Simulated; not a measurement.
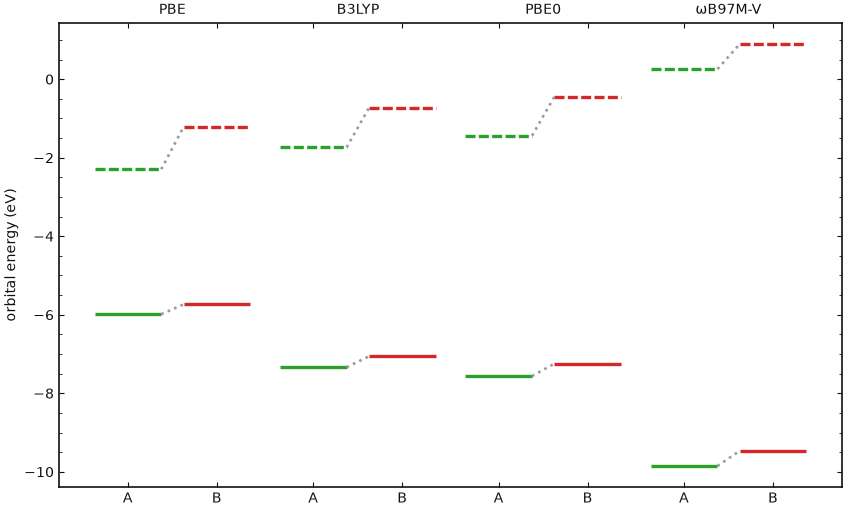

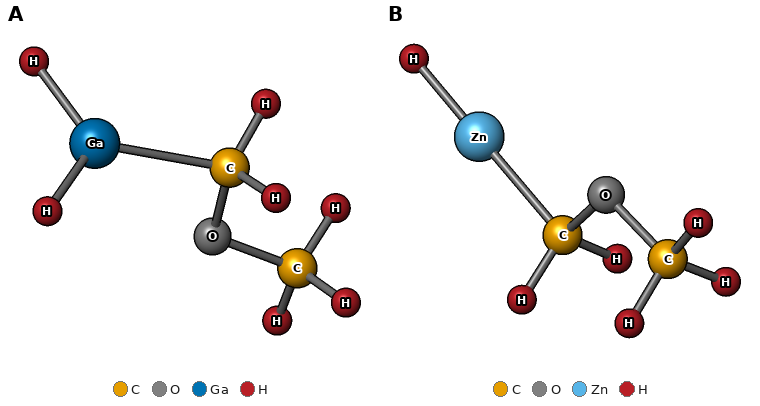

One change: A, C₂H₇GaO (SMILES CO[CH2][GaH2]), becomes B, C₂H₆OZn (SMILES CO[CH2][ZnH]). GaH₂ on C is replaced by ZnH. HOMO (solid) and LUMO (dashed) computed in def2-TZVPP at PBE0-D4/def2-TZVP geometries, both minima by their frequencies, gas phase. Empty levels above zero depend strongly on the basis.

What does the change do to HOMO and LUMO?

Answer. PBE: the HOMO rises by 0.25 eV, the LUMO rises by 1.08 eV, and the separation goes from 3.69 to 4.52 eV. B3LYP: the HOMO rises by 0.28 eV, the LUMO rises by 1.00 eV, and the separation goes from 5.60 to 6.33 eV. PBE0: the HOMO rises by 0.32 eV, the LUMO rises by 0.99 eV, and the separation goes from 6.12 to 6.80 eV. ωB97M-V: the HOMO rises by 0.39 eV, the LUMO rises by 0.63 eV, and the separation goes from 10.11 to 10.36 eV.

Do the functionals agree on the effect?

Answer. They agree on the direction for both levels; the HOMO shift lies between 0.25 and 0.39 eV and the LUMO shift between 0.63 and 1.08 eV, while the separations themselves differ by up to 6.4 eV between functionals.

Caveats: one conformer of each flexible molecule.
